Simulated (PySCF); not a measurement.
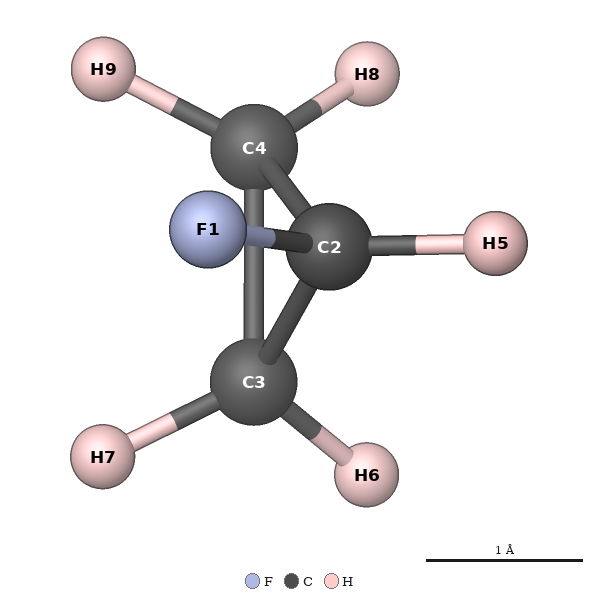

Atoms carry their numbers in the input. Computed geometry: PBE0-D3(BJ)/def2-SVP optimisation. No frequency run is at hand to confirm it as a minimum.

Estimate the angles F1–C2–C3, F1–C2–H5, C3–C2–C4, C3–C2–H5, C2–C3–C4, C2–C3–H6, C2–C3–H7, C4–C3–H6, C4–C3–H7.

| angle | degrees |
| --- | --- |
| F1–C2–C3 | 117.8 |
| F1–C2–H5 | 111.8 |
| C3–C2–C4 | 61.1 |
| C3–C2–H5 | 119.9 |
| C2–C3–C4 | 59.4 |
| C2–C3–H6 | 118.8 |
| C2–C3–H7 | 116.2 |
| C4–C3–H6 | 119.4 |
| C4–C3–H7 | 116.9 |

Cost: the PBE0-D3(BJ)/def2-SVP geometry optimisation behind this (9 atoms in its input) needed 5.4 s on one thread (processor not recorded).
